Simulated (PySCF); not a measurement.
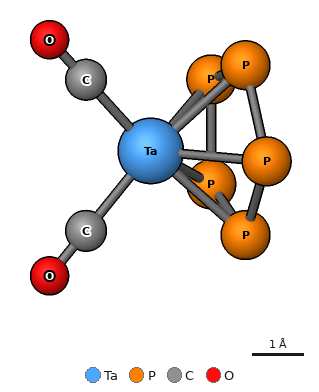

TaC2P5O2 (charge +2, multiplicity 3), before the relaxation. Style: ball-and-stick. Shown at a tilt.

Method: PySCF 2.14.0, UKS r2SCAN, Ta def2-SVP with ECP60, P def2-SVP, C def2-SVP, O def2-SVP; non-relativistic Hamiltonian with scalar-relativistic core potentials; density fitting.

The input:
```
mol = gto.M(atom='''
Ta     0.00000    -0.00000    -0.45134
P      0.00000     1.80000     1.34076
P     -1.71190     0.55620     1.34076
P     -1.05800    -1.45620     1.34076
P      1.05800    -1.45620     1.34076
P      1.71190     0.55620     1.34076
C      1.52300    -0.00000    -1.81214
O      2.38060    -0.00000    -2.57834
C     -1.52300    -0.00000    -1.81214
O     -2.38060    -0.00000    -2.57834''',
    basis={'Ta': 'def2-SVP', 'P': 'def2-SVP', 'C': 'def2-SVP', 'O': 'def2-SVP'},
    ecp={'Ta': 'def2-SVP'},
    charge=2, spin=2)
mf = dft.UKS(mol, xc='R2SCAN')
mf.grids.atom_grid = (50, 194)  # f atoms: at least (60, 302), unpruned
mf = mf.density_fit()  # Ta def2-universal-JKFIT, P def2-universal-JKFIT, C def2-universal-JKFIT, O def2-universal-JKFIT
mf.conv_tol = 1e-08; mf.max_cycle = 55
mf.kernel(dm0)
# quasi-Newton relaxation in Cartesian coordinates to a largest gradient under 0.00045 Eh/bohr, steps kept in the point group
```

Command:
```bash
OMP_NUM_THREADS=4 python run.py
```

### Predict the outcome.

The largest moves after the best rigid fit, 0.23 Å, are those of P3 and P6. Largest moves by element: P 0.23 Å, O 0.21 Å, C 0.20 Å, Ta 0.17 Å. Near-neighbour distances that change, for instance: Ta1–C7 2.042 → 2.335 Å, P4–P5 2.116 → 2.221 Å, Ta1–P3 2.540 → 2.637 Å, P2–P3 2.116 → 2.206 Å. Among the angles between lasting bonds that change: Ta1–P3–P2 65.4° → 61.8°, Ta1–C9–O10 180.0° → 176.7°, Ta1–P3–P4 65.4° → 62.6°. Over 22 geometry steps the energy falls by 1.201 eV. Largest force component: 4 eV/Å at the start, 0.011 eV/Å at the end.

Step by step:

| step | E − E(0), eV | largest force component, eV/Å |
| --- | --- | --- |
| 0 | 0.0000 | 4.0449 |
| 1 | -0.6811 | 2.8138 |
| 2 | -1.0800 | 1.2177 |
| 3 | -1.1403 | 0.7437 |
| 4 | -1.1782 | 0.4241 |
| 5 | -1.1931 | 0.2085 |
| 6 | -1.1985 | 0.1029 |
| 7 | -1.2009 | 0.0736 |
| 8 | -1.2020 | 0.1365 |
| 9 | -1.2019 | 0.1351 |
| 10 | -1.2018 | 0.1185 |
| 11 | -1.2018 | 0.1085 |
| 12 | -1.2017 | 0.0993 |
| 13 | -1.2017 | 0.0922 |
| 14 | -1.2015 | 0.0799 |
| 15 | -1.2014 | 0.0721 |
| 16 | -1.2013 | 0.0660 |
| 17 | -1.2012 | 0.0550 |
| 18 | -1.2010 | 0.0392 |
| 19 | -1.2009 | 0.0319 |
| 20 | -1.2008 | 0.0220 |
| 21 | -1.2007 | 0.0099 |
| 22 | -1.2006 | 0.0111 |

The structure at the end:

```xyz
10

Ta    0.0000    0.0732   -0.2943
P     0.0000    1.8421    1.4943
P    -1.8154    0.5905    1.5471
P    -1.1106   -1.4771    1.3774
P     1.1106   -1.4771    1.3774
P     1.8154    0.5905    1.5471
C     1.5869   -0.0172   -2.0054
O     2.3947   -0.0538   -2.7834
C    -1.5869   -0.0172   -2.0054
O    -2.3947   -0.0538   -2.7834
```

The end point in the same view:

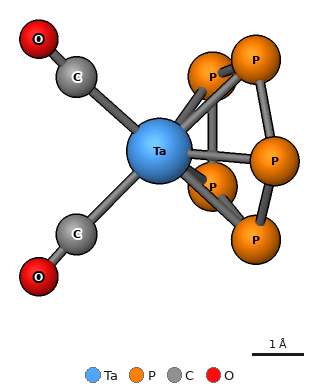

A run of the PySCF calculation behind this (10 atoms in its input) took 6.4 min of wall time on 4 threads of Arm Neoverse V1. The host was shared with other jobs, which can slow a run.
